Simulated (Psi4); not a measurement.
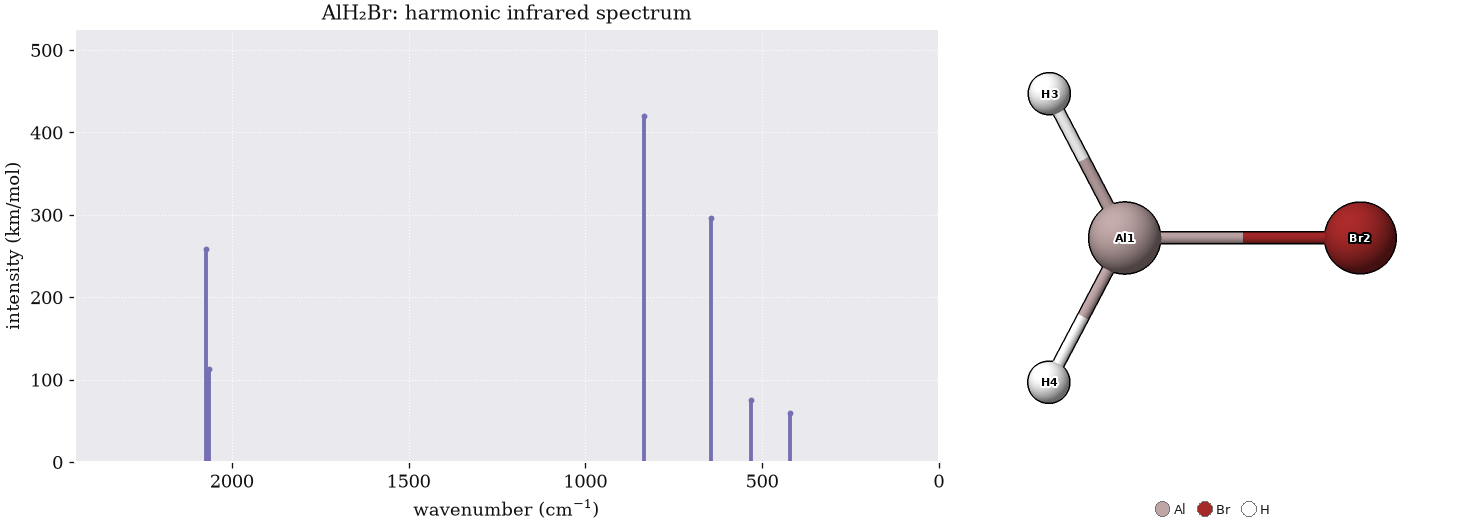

Infrared spectrum of AlH₂Br, SMILES [AlH2][Br], singlet. Unscaled harmonic wavenumbers and double-harmonic intensities, HF/6-311G(d,p) in Psi4 1.11, at a geometry relaxed at this level, isolated molecule.

Which lines are the most intense?

833.2 cm⁻¹ (419.9 km/mol), 643.3 cm⁻¹ (295.7 km/mol) and 2073.5 cm⁻¹ (258.6 km/mol).

List the modes.

```
  cm⁻¹  km/mol
 422.3    59.6
 530.0    75.4
 643.3   295.7
 833.2   419.9
2064.9   112.5
2073.5   258.6
```

Caveats: Hartree-Fock puts harmonic wavenumbers well above measured bands, often by about a tenth and by far more where static correlation matters.

The Psi4 run behind this (4 atoms in its input) needed 17 s of wall time on one thread of Intel Xeon 6975P-C (Granite Rapids). Launch command: `psi4 -i albrh2.dat -o albrh2.out -n 1`. The host was shared with other jobs.
